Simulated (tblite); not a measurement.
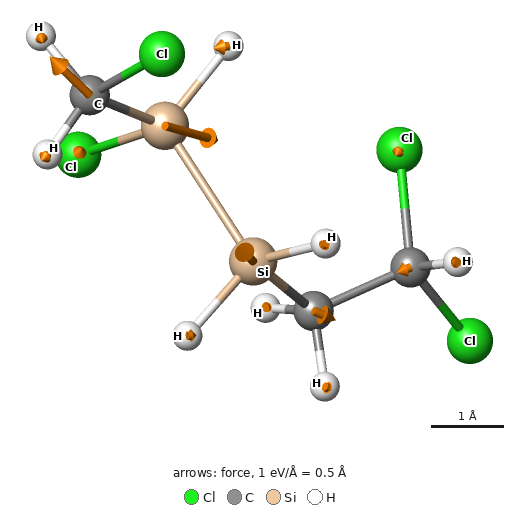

Starting geometry of C$_{3}$H$_{8}$Cl$_{4}$Si$_{2}$ with the computed forces as orange arrows. A ball-and-stick model, seen from a free direction.

Method: GFN2-xTB geometry optimisation, gas phase in tblite 0.8.0. 

Is this structure relaxed? If not, where do the atoms go?

Answer. It isn't relaxed: the largest force vector, on a Si atom, is 2.55 eV/Å. The final displacements have little in common with the starting forces (cosine between the two patterns 0.09). The atom that moves furthest after the best rigid fit is a Cl atom (0.67 Å). By element the largest moves are Cl 0.67 Å, H 0.60 Å, Si 0.31 Å, C 0.21 Å. Among the contacts that change: Cl–Si 3.622 → 3.221 Å, C–Si 1.830 → 1.922 Å, C–Si 1.872 → 1.922 Å, Cl–Si 2.059 → 2.028 Å. Bond angles that change, for instance: C–Si–H 112.9° → 105.7°, Si–Si–H 110.7° → 117.2°, Si–C–H 105.3° → 111.0°. Among other motions, groups turn about Si–Si by about 25°. Over 171 geometry steps the energy falls by 25.9 kJ/mol.

Time and hardware: the GFN2-xTB geometry optimisation behind this (17 atoms in its input) took 4.2 s of wall time on one thread of Arm Neoverse N1, with a peak memory of 0.18 GiB. The host was shared with other jobs, which can slow a run.
